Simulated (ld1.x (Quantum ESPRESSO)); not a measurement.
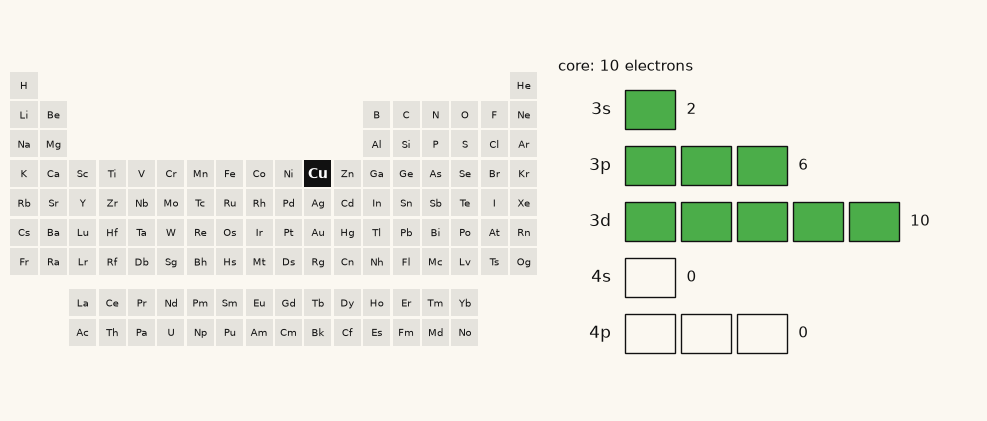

Left, the place of copper in the periodic table; right, the valence shells of the reference configuration: a box for each of the 2l + 1 orbitals, shaded by the share of the shell that is filled, with the electron count at the right.

**Pseudopotential generation for Cu (part 1 of 2)**

Copper (Cu, Z = 29), core [Ne], reference valence 3s2 3p6 3d10 4s0 4p0 (an ion of charge +1), valence charge 19. Computed at this level: ultrasoft potential, PBE, scalar-relativistic, made with ld1.x (Quantum ESPRESSO) 7.5.

Input:
```
 &input
   title='Cu', zed=29., rel=1, dft='PBE', iswitch=3,
   config='[Ar] 3d10 4s0 4p0',
   nld=3, rlderiv=1.55, eminld=-11.0, emaxld=5.0, deld=0.04
 /
 &inputp
   pseudotype=3, tm=.true., lloc=-1, rcloc=1.00,
   nlcc=.true., new_core_ps=.true., rcore=0.60,
   file_pseudopw='Cu.UPF', file_wfcaegen='ae.wfc', file_wfcncgen='nc.wfc', file_beta='beta', file_chi='chi', file_wfcusgen='us.wfc'
 /
6
3S  1  0   2.00   0.00  0.95  1.15  0.0
4S  2  0   0.00   0.00  0.95  1.15  0.0
3P  2  1   6.00   0.00  1.15  1.40  0.0
4P  3  1   0.00   0.00  1.15  1.40  0.0
3D  3  2  10.00   0.00  0.65  0.85  0.0
3D  3  2   0.00  -0.65  0.65  0.85  0.0
 &test
   configts(1)='3s2 3p6 3d10 4s0 4p0'
 /
```

Input of the test run:
```
 &input
   title='Cu', zed=29., rel=1, dft='PBE', iswitch=2,
   config='[Ar] 3d10 4s0 4p0'
 /
 &test
   file_pseudo='Cu.UPF', nconf=8,
   configts(1)='3s2 3p6 3d10 4s0 4p0',
   configts(2)='3s2 3p6 3d10 4s1 4p0',
   configts(3)='3s2 3p6 3d9 4s0 4p0',
   configts(4)='3s2 3p6 3d8 4s0 4p0',
   configts(5)='3s1 3p6 3d10 4s1 4p0',
   configts(6)='3s2 3p6 3d9 4s1 4p0',
   configts(7)='3s2 3p6 3d10 4s0 4p1',
   configts(8)='3s2 3p6 3d7 4s0 4p0'
 /
```

Launched with:
```bash
ld1.x < Cu.in > Cu.out
```

Log:
```
     Program LD1 v.7.5
     --------------------------- All-electron run ----------------------------

     Cu
     scalar relativistic calculation

     atomic number is 29.00
     dft =PBE   lsd =0 sic =0 latt =0  beta=0.20 tr2=1.0E-14
     Exchange-correlation= PBE
                           (   1   4   3   4   0   0   0)
     mesh =1199 r(mesh) = 100.25372 a.u. xmin = -7.00 dx = 0.01250
     1 Ry =  13.60569312 eV, c = 137.03599908

     n l     nl                  e(Ry)          e(Ha)          e(eV)
     1 0     1S 1( 2.00)      -651.1838      -325.5919     -8859.8063
     2 0     2S 1( 2.00)       -78.7058       -39.3529     -1070.8472
     2 1     2P 1( 6.00)       -68.0136       -34.0068      -925.3720
     3 0     3S 1( 2.00)        -9.0640        -4.5320      -123.3220
     3 1     3P 1( 6.00)        -5.9383        -2.9691       -80.7940
     3 2     3D 1(10.00)        -1.0039        -0.5019       -13.6584
     4 0     4S 1( 0.00)        -0.8741        -0.4370       -11.8926
     4 1     4P 1( 0.00)        -0.4814        -0.2407        -6.5500

     final scf error:  3.3E-15 reached in  29 iterations

     Etot =   -3309.102669 Ry,   -1654.551334 Ha,  -45022.635421 eV

     Ekin =    3358.342954 Ry,    1679.171477 Ha,   45692.583628 eV
     Encl =   -7950.462563 Ry,   -3975.231281 Ha, -108171.553814 eV
     Eh   =    1417.782233 Ry,     708.891117 Ha,   19289.909984 eV
     Exc  =    -134.765293 Ry,     -67.382646 Ha,   -1833.575218 eV

     normalization and overlap integrals

     s(1S/1S) =  1.000000  <r> =   0.0521  <r2> =    0.0037  r(max) =   0.0341
     s(2S/2S) =  1.000000  <r> =   0.2352  <r2> =    0.0653  r(max) =   0.1960
     s(2P/2P) =  1.000000  <r> =   0.2064  <r2> =    0.0523  r(max) =   0.1585
     s(3S/3S) =  1.000000  <r> =   0.7127  <r2> =    0.5876  r(max) =   0.6112
     s(3P/3P) =  1.000000  <r> =   0.7505  <r2> =    0.6670  r(max) =   0.6189
     s(3D/3D) =  1.000000  <r> =   1.0148  <r2> =    1.4229  r(max) =   0.6036
     s(4S/4S) =  1.000000  <r> =   2.5964  <r2> =    7.7782  r(max) =   2.1334
     s(4P/4P) =  1.000000  <r> =   3.4484  <r2> =   13.8362  r(max) =   2.8087

     ------------------------ End of All-electron run ------------------------

     --------------------- Generating US pseudopotential ---------------------

      Generating local potential from pseudized AE potential:
      Matching radius rcloc =   1.0000

      Local pseudo, rcloc= 1.008 Estimated cut-off energy=    24.23 Ry

      Computing core charge for nlcc:

       r > 0.60 : true rho core
      Core charge pseudized with two Bessel functions
      Integrated core pseudo-charge :   1.19

      Wfc   3S  rcut= 0.959  Using Troullier-Martins method
      Wfc-us  3S rcutus= 1.142  Estimated cut-off energy=    41.10 Ry

      Wfc   4S  rcut= 0.959  Using Troullier-Martins method
      Wfc-us  4S rcutus= 1.142  Estimated cut-off energy=    83.12 Ry

      Wfc   3P  rcut= 1.142  Using Troullier-Martins method
      Wfc-us  3P rcutus= 1.395  Estimated cut-off energy=    44.01 Ry

      Wfc   4P  rcut= 1.142  Using Troullier-Martins method
      Wfc-us  4P rcutus= 1.395  Estimated cut-off energy=    83.49 Ry

      Wfc   3D  rcut= 0.643  Using Troullier-Martins method
      Wfc-us  3D rcutus= 0.846  Estimated cut-off energy=   158.04 Ry

      Wfc   3D  rcut= 0.643  Using Troullier-Martins method
      Wfc-us  3D rcutus= 0.846  Estimated cut-off energy=   159.21 Ry

     ------------------- End of pseudopotential generation -------------------

     --------------------------- All-electron run ----------------------------

     Cu
     scalar relativistic calculation

     atomic number is 29.00
     dft =PBE   lsd =0 sic =0 latt =0  beta=0.20 tr2=1.0E-14
     Exchange-correlation= PBE
                           (   1   4   3   4   0   0   0)
     mesh =1199 r(mesh) = 100.25372 a.u. xmin = -7.00 dx = 0.01250
     1 Ry =  13.60569312 eV, c = 137.03599908

     n l     nl                  e(Ry)          e(Ha)          e(eV)
     1 0     1S 1( 2.00)      -651.1838      -325.5919     -8859.8063
     2 0     2S 1( 2.00)       -78.7058       -39.3529     -1070.8472
     2 1     2P 1( 6.00)       -68.0136       -34.0068      -925.3720
     3 0     3S 1( 2.00)        -9.0640        -4.5320      -123.3220
     3 1     3P 1( 6.00)        -5.9383        -2.9691       -80.7940
     3 2     3D 1(10.00)        -1.0039        -0.5019       -13.6584
     4 0     4S 1( 0.00)        -0.8741        -0.4370       -11.8926
     4 1     4P 1( 0.00)        -0.4814        -0.2407        -6.5500

     final scf error:  3.3E-15 reached in  29 iterations

     Etot =   -3309.102669 Ry,   -1654.551334 Ha,  -45022.635421 eV

     Ekin =    3358.342954 Ry,    1679.171477 Ha,   45692.583628 eV
     Encl =   -7950.462563 Ry,   -3975.231281 Ha, -108171.553814 eV
     Eh   =    1417.782233 Ry,     708.891117 Ha,   19289.909984 eV
     Exc  =    -134.765293 Ry,     -67.382646 Ha,   -1833.575218 eV

     normalization and overlap integrals

     s(1S/1S) =  1.000000  <r> =   0.0521  <r2> =    0.0037  r(max) =   0.0341
     s(2S/2S) =  1.000000  <r> =   0.2352  <r2> =    0.0653  r(max) =   0.1960
     s(2P/2P) =  1.000000  <r> =   0.2064  <r2> =    0.0523  r(max) =   0.1585
     s(3S/3S) =  1.000000  <r> =   0.7127  <r2> =    0.5876  r(max) =   0.6112
     s(3P/3P) =  1.000000  <r> =   0.7505  <r2> =    0.6670  r(max) =   0.6189
     s(3D/3D) =  1.000000  <r> =   1.0148  <r2> =    1.4229  r(max) =   0.6036
     s(4S/4S) =  1.000000  <r> =   2.5964  <r2> =    7.7782  r(max) =   2.1334
     s(4P/4P) =  1.000000  <r> =   3.4484  <r2> =   13.8362  r(max) =   2.8087

     ------------------------ End of All-electron run ------------------------

     Computing logarithmic derivative in   1.55111
     Computing logarithmic derivative in   1.55111
     Computing the partial wave expansion
     R is outside the sphere for l=    0 j= 0.00
     R is outside the sphere for l=    0 j= 0.00
     R is outside the sphere for l=    1 j= 0.00
     R is outside the sphere for l=    1 j= 0.00
     R is outside the sphere for l=    2 j= 0.00
     R is outside the sphere for l=    2 j= 0.00

     ---------------------- Testing the pseudopotential ----------------------

     Cu
     scalar relativistic calculation

     atomic number is 29.00   valence charge is 19.00
     dft =PBE   lsd =0 sic =0 latt =0  beta=0.20 tr2=1.0E-14
     mesh =1199 r(mesh) = 100.25372 xmin = -7.00 dx = 0.01250

     n l     nl             e AE (Ry)        e PS (Ry)    De AE-PS (Ry)
     1 0     3S   1( 2.00)       -9.06400       -9.06399       -0.00001
     2 1     3P   1( 6.00)       -5.93825       -5.93825       -0.00000
     3 2     3D   1(10.00)       -1.00387       -1.00388        0.00000
     2 0     4S   1( 0.00)       -0.87409       -0.72611       -0.14797  !
     3 1     4P   1( 0.00)       -0.48142       -0.46017       -0.02124  !

     eps = 8.0E-15  iter =  4

     Etot =   -3309.102669 Ry,   -1654.551334 Ha,  -45022.635421 eV
     Etotps =  -397.142016 Ry,    -198.571008 Ha,   -5403.392398 eV

     Ekin =     154.012151 Ry,      77.006076 Ha,    2095.442065 eV
     Encl =    -878.703641 Ry,    -439.351821 Ha,  -11955.372087 eV
     Ehrt =     341.124109 Ry,     170.562055 Ha,    4641.229945 eV
     Ecxc =     -42.167959 Ry,     -21.083980 Ha,    -573.724313 eV
     (Ecc =      -2.881511 Ry,      -1.440756 Ha,     -39.204956 eV)
     Epseu=      28.593324 Ry,      14.296662 Ha,     389.031992 eV

     ---------------------- End of pseudopotential test ----------------------
```

Output of the test run (extracts):
```
     ---------------------- Testing the pseudopotential ----------------------

     Cu
     scalar relativistic calculation

     atomic number is 29.00   valence charge is 19.00
     dft =PBE   lsd =0 sic =0 latt =0  beta=0.20 tr2=1.0E-14
     mesh =1199 r(mesh) = 100.25372 xmin = -7.00 dx = 0.01250

     n l     nl             e AE (Ry)        e PS (Ry)    De AE-PS (Ry)
     1 0     3S   1( 2.00)       -9.06400       -9.06399       -0.00001
     2 1     3P   1( 6.00)       -5.93825       -5.93825       -0.00000
     3 2     3D   1(10.00)       -1.00387       -1.00388        0.00000
     2 0     4S   1( 0.00)       -0.87409       -0.72611       -0.14797  !
     3 1     4P   1( 0.00)       -0.48142       -0.46017       -0.02124  !

     eps = 8.0E-15  iter =  4

     Etot =   -3309.102669 Ry,   -1654.551334 Ha,  -45022.635421 eV
     Etotps =  -397.142016 Ry,    -198.571008 Ha,   -5403.392398 eV

     Ekin =     154.012151 Ry,      77.006076 Ha,    2095.442065 eV
     Encl =    -878.703641 Ry,    -439.351821 Ha,  -11955.372087 eV
     Ehrt =     341.124109 Ry,     170.562055 Ha,    4641.229945 eV
     Ecxc =     -42.167959 Ry,     -21.083980 Ha,    -573.724313 eV
     (Ecc =      -2.881511 Ry,      -1.440756 Ha,     -39.204956 eV)
     Epseu=      28.593324 Ry,      14.296662 Ha,     389.031992 eV

     ---------------------- End of pseudopotential test ----------------------

     ---------------------- Testing the pseudopotential ----------------------

     Cu
     scalar relativistic calculation

     atomic number is 29.00   valence charge is 19.00
     dft =PBE   lsd =0 sic =0 latt =0  beta=0.20 tr2=1.0E-14
     mesh =1199 r(mesh) = 100.25372 xmin = -7.00 dx = 0.01250

     n l     nl             e AE (Ry)        e PS (Ry)    De AE-PS (Ry)
     1 0     3S   1( 2.00)       -8.43051       -8.49315        0.06263  !
     2 1     3P   1( 6.00)       -5.30241       -5.36609        0.06367  !
     3 2     3D   1(10.00)       -0.37027       -0.43131        0.06104  !
     2 0     4S   1( 1.00)       -0.33878       -0.26966       -0.06912  !
     3 1     4P   1( 0.00)       -0.05121       -0.06387        0.01266  !

     eps = 5.1E-15  iter = 25

     Etot =   -3309.701531 Ry,   -1654.850765 Ha,  -45030.783357 eV
     Etotps =  -397.633818 Ry,    -198.816909 Ha,   -5410.083707 eV
     dEtot_ae =      -0.598862 Ry
     dEtot_ps =      -0.491802 Ry,   Delta E=      -0.107060 Ry

     Ekin =     154.172562 Ry,      77.086281 Ha,    2097.624561 eV
     Encl =    -889.405948 Ry,    -444.702974 Ha,  -12100.984389 eV
     Ehrt =     351.708141 Ry,     175.854070 Ha,    4785.233033 eV
     Ecxc =     -42.411478 Ry,     -21.205739 Ha,    -577.037553 eV
     (Ecc =      -2.881511 Ry,      -1.440756 Ha,     -39.204956 eV)
     Epseu=      28.302905 Ry,      14.151453 Ha,     385.080642 eV

     ---------------------- End of pseudopotential test ----------------------

     ---------------------- Testing the pseudopotential ----------------------

     Cu
     scalar relativistic calculation

     atomic number is 29.00   valence charge is 19.00
     dft =PBE   lsd =0 sic =0 latt =0  beta=0.20 tr2=1.0E-14
     mesh =1199 r(mesh) = 100.25372 xmin = -7.00 dx = 0.01250

     n l     nl             e AE (Ry)        e PS (Ry)    De AE-PS (Ry)
     1 0     3S   1( 2.00)      -10.31083      -10.31829        0.00746  !
     2 1     3P   1( 6.00)       -7.17487       -7.18110        0.00622  !
     3 2     3D   1( 9.00)       -2.17762       -2.18243        0.00481
     2 0     4S   1( 0.00)       -1.64243       -1.42219       -0.22024  !
     3 1     4P   1( 0.00)       -1.12816       -1.23418        0.10602  !

     eps = 5.3E-15  iter =  9

     Etot =   -3307.534761 Ry,   -1653.767381 Ha,  -45001.302955 eV
     Etotps =  -395.572372 Ry,    -197.786186 Ha,   -5382.036307 eV
     dEtot_ae =       1.567907 Ry
     dEtot_ps =       1.569644 Ry,   Delta E=      -0.001736 Ry

     Ekin =     151.018511 Ry,      75.509256 Ha,    2054.711518 eV
     Encl =    -854.164393 Ry,    -427.082196 Ha,  -11621.498607 eV
     Ehrt =     319.659268 Ry,     159.829634 Ha,    4349.185899 eV
     Ecxc =     -41.113776 Ry,     -20.556888 Ha,    -559.381419 eV
     (Ecc =      -2.881511 Ry,      -1.440756 Ha,     -39.204956 eV)
     Epseu=      29.028018 Ry,      14.514009 Ha,     394.946301 eV

     ---------------------- End of pseudopotential test ----------------------

     ---------------------- Testing the pseudopotential ----------------------

     Cu
     scalar relativistic calculation

     atomic number is 29.00   valence charge is 19.00
     dft =PBE   lsd =0 sic =0 latt =0  beta=0.20 tr2=1.0E-14
     mesh =1199 r(mesh) = 100.25372 xmin = -7.00 dx = 0.01250

     n l     nl             e AE (Ry)        e PS (Ry)    De AE-PS (Ry)
     1 0     3S   1( 2.00)      -11.81043      -11.84104        0.03060  !
     2 1     3P   1( 6.00)       -8.65850       -8.68255        0.02405  !
     3 2     3D   1( 8.00)       -3.59499       -3.61761        0.02262  !
     2 0     4S   1( 0.00)       -2.53770       -2.23618       -0.30152  !
     3 1     4P   1( 0.00)       -1.91536       -2.48997        0.57461  !

     eps = 4.7E-15  iter = 15

     Etot =   -3304.666857 Ry,   -1652.333428 Ha,  -44962.283127 eV
     Etotps =  -392.692027 Ry,    -196.346014 Ha,   -5342.847215 eV
     dEtot_ae =       4.435812 Ry
     dEtot_ps =       4.449989 Ry,   Delta E=      -0.014177 Ry

     Ekin =     145.983930 Ry,      72.991965 Ha,    1986.212547 eV
     Encl =    -823.732776 Ry,    -411.866388 Ha,  -11207.455366 eV
     Ehrt =     294.993368 Ry,     147.496684 Ha,    4013.589237 eV
     Ecxc =     -39.700279 Ry,     -19.850139 Ha,    -540.149811 eV
     (Ecc =      -2.881511 Ry,      -1.440756 Ha,     -39.204956 eV)
     Epseu=      29.763730 Ry,      14.881865 Ha,     404.956178 eV

     ---------------------- End of pseudopotential test ----------------------

     ---------------------- Testing the pseudopotential ----------------------

     Cu
     scalar relativistic calculation

     atomic number is 29.00   valence charge is 19.00
     dft =PBE   lsd =0 sic =0 latt =0  beta=0.20 tr2=1.0E-14
     mesh =1199 r(mesh) = 100.25372 xmin = -7.00 dx = 0.01250

     n l     nl             e AE (Ry)        e PS (Ry)    De AE-PS (Ry)
     1 0     3S   1( 1.00)       -9.60294       -9.68681        0.08387  !
     2 1     3P   1( 6.00)       -6.46440       -6.54445        0.08005  !
     3 2     3D   1(10.00)       -1.45712       -1.53767        0.08054  !
     2 0     4S   1( 1.00)       -1.00538       -0.87200       -0.13337  !
     3 1     4P   1( 0.00)       -0.56686       -0.65970        0.09285  !

     eps = 7.0E-15  iter = 16

     Etot =   -3300.717584 Ry,   -1650.358792 Ha,  -44908.550534 eV
     Etotps =  -388.575403 Ry,    -194.287701 Ha,   -5286.837682 eV
     dEtot_ae =       8.385085 Ry
     dEtot_ps =       8.566614 Ry,   Delta E=      -0.181529 Ry

     Ekin =     160.400350 Ry,      80.200175 Ha,    2182.357937 eV
     Encl =    -865.531713 Ry,    -432.765856 Ha,  -11776.158871 eV
     Ehrt =     330.863689 Ry,     165.431845 Ha,    4501.629820 eV
     Ecxc =     -41.285017 Ry,     -20.642508 Ha,    -561.711265 eV
     (Ecc =      -2.881511 Ry,      -1.440756 Ha,     -39.204956 eV)
     Epseu=      26.977288 Ry,      13.488644 Ha,     367.044698 eV

     ---------------------- End of pseudopotential test ----------------------

     ---------------------- Testing the pseudopotential ----------------------

     Cu
     scalar relativistic calculation

     atomic number is 29.00   valence charge is 19.00
     dft =PBE   lsd =0 sic =0 latt =0  beta=0.20 tr2=1.0E-14
     mesh =1199 r(mesh) = 100.25372 xmin = -7.00 dx = 0.01250

     n l     nl             e AE (Ry)        e PS (Ry)    De AE-PS (Ry)
     1 0     3S   1( 2.00)       -9.50984       -9.59141        0.08157  !
     2 1     3P   1( 6.00)       -6.37323       -6.45420        0.08098  !
     3 2     3D   1( 9.00)       -1.38593       -1.46100        0.07507  !
     2 0     4S   1( 1.00)       -0.99920       -0.86901       -0.13019  !
     3 1     4P   1( 0.00)       -0.56486       -0.62919        0.06433  !

     eps = 1.8E-15  iter = 21

     Etot =   -3308.850568 Ry,   -1654.425284 Ha,  -45019.205425 eV
     Etotps =  -396.715363 Ry,    -198.357681 Ha,   -5397.587485 eV
     dEtot_ae =       0.252100 Ry
     dEtot_ps =       0.426653 Ry,   Delta E=      -0.174553 Ry

     Ekin =     151.721477 Ry,      75.860739 Ha,    2064.275863 eV
     Encl =    -867.899102 Ry,    -433.949551 Ha,  -11808.368842 eV
     Ehrt =     332.329597 Ry,     166.164798 Ha,    4521.574512 eV
     Ecxc =     -41.464566 Ry,     -20.732283 Ha,    -564.154155 eV
     (Ecc =      -2.881511 Ry,      -1.440756 Ha,     -39.204956 eV)
     Epseu=      28.597230 Ry,      14.298615 Ha,     389.085138 eV

     ---------------------- End of pseudopotential test ----------------------

     ---------------------- Testing the pseudopotential ----------------------

     Cu
     scalar relativistic calculation

     atomic number is 29.00   valence charge is 19.00
     dft =PBE   lsd =0 sic =0 latt =0  beta=0.20 tr2=1.0E-14
     mesh =1199 r(mesh) = 100.25372 xmin = -7.00 dx = 0.01250

     n l     nl             e AE (Ry)        e PS (Ry)    De AE-PS (Ry)
     1 0     3S   1( 2.00)       -8.58689       -8.59571        0.00882  !
     2 1     3P   1( 6.00)       -5.46003       -5.46919        0.00915  !
     3 2     3D   1(10.00)       -0.52571       -0.53602        0.01032  !
     2 0     4S   1( 0.00)       -0.44612       -0.33639       -0.10974  !
     3 1     4P   1( 1.00)       -0.12603       -0.12013       -0.00590  !

     eps = 3.8E-15  iter = 17

     Etot =   -3309.397502 Ry,   -1654.698751 Ha,  -45026.646836 eV
     Etotps =  -397.422594 Ry,    -198.711297 Ha,   -5407.209851 eV
     dEtot_ae =      -0.294834 Ry
     dEtot_ps =      -0.280578 Ry,   Delta E=      -0.014256 Ry

     Ekin =     154.227625 Ry,      77.113813 Ha,    2098.373739 eV
     Encl =    -887.531332 Ry,    -443.765666 Ha,  -12075.478943 eV
     Ehrt =     349.769214 Ry,     174.884607 Ha,    4758.852585 eV
     Ecxc =     -42.366594 Ry,     -21.183297 Ha,    -576.426882 eV
     (Ecc =      -2.881511 Ry,      -1.440756 Ha,     -39.204956 eV)
     Epseu=      28.478494 Ry,      14.239247 Ha,     387.469651 eV

     ---------------------- End of pseudopotential test ----------------------

     ---------------------- Testing the pseudopotential ----------------------

     Cu
     scalar relativistic calculation

     atomic number is 29.00   valence charge is 19.00
     dft =PBE   lsd =0 sic =0 latt =0  beta=0.20 tr2=1.0E-14
     mesh =1199 r(mesh) = 100.25372 xmin = -7.00 dx = 0.01250

     n l     nl             e AE (Ry)        e PS (Ry)    De AE-PS (Ry)
     1 0     3S   1( 2.00)      -13.50856      -13.58393        0.07537  !
     2 1     3P   1( 6.00)      -10.33679      -10.39186        0.05507  !
     3 2     3D   1( 7.00)       -5.21378       -5.27354        0.05976  !
     2 0     4S   1( 0.00)       -3.53893       -3.14877       -0.39015  !
     3 1     4P   1( 0.00)       -2.81949       -2.81949        0.00000

     eps = 5.9E-15  iter = 35

     Etot =   -3300.278327 Ry,   -1650.139164 Ha,  -44902.574139 eV
     Etotps =  -388.263804 Ry,    -194.131902 Ha,   -5282.598173 eV
     dEtot_ae =       8.824341 Ry
     dEtot_ps =       8.878212 Ry,   Delta E=      -0.053870 Ry

     Ekin =     138.795891 Ry,      69.397946 Ha,    1888.414305 eV
     Encl =    -788.305934 Ry,    -394.152967 Ha,  -10725.448623 eV
     Ehrt =     268.326984 Ry,     134.163492 Ha,    3650.774605 eV
     Ecxc =     -37.974416 Ry,     -18.987208 Ha,    -516.668251 eV
     (Ecc =      -2.881511 Ry,      -1.440756 Ha,     -39.204956 eV)
     Epseu=      30.893670 Ry,      15.446835 Ha,     420.329790 eV

     ---------------------- End of pseudopotential test ----------------------
```

(Continued in part 2.) Outcome of the run: generated, but the overlap operator is not positive, so unusable; the Bessel test doesn't meet the 3s level.

The calculation behind this took 4.9 s of wall time on one thread (processor not recorded).
